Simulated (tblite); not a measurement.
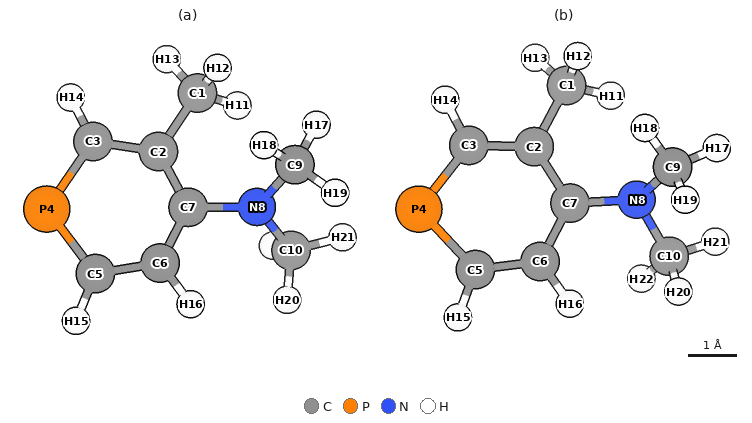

The structure of C₈H₁₂NP before (left) and after (right) a relaxation, at one scale.

The picture is a ball-and-stick view, seen at a tilt.

Method: GFN2-xTB geometry optimisation, gas phase in tblite 0.8.0. 

Summarise the run.

The energy falls by 20.9 kcal/mol in 98 geometry steps. H22 moves most after the best rigid fit: 0.82 Å. By element the largest moves are H 0.82 Å, N 0.33 Å, C 0.26 Å, P 0.18 Å. Near-neighbour distances that change, for instance: C2–C7 1.363 → 1.407 Å, C6–C7 1.355 → 1.396 Å, C9–H18 1.124 → 1.085 Å, C9–H19 1.135 → 1.100 Å. Bond angles that change, for instance: C2–C3–P4 114.7° → 127.6°, C3–P4–C5 110.9° → 98.9°, P4–C5–C6 115.7° → 125.4°.

Time and hardware: the GFN2-xTB geometry optimisation behind this (22 atoms in its input) took 1.4 s (wall time) on one thread of Arm Neoverse N1, with a peak memory of 0.18 GiB. The host was shared with other jobs.
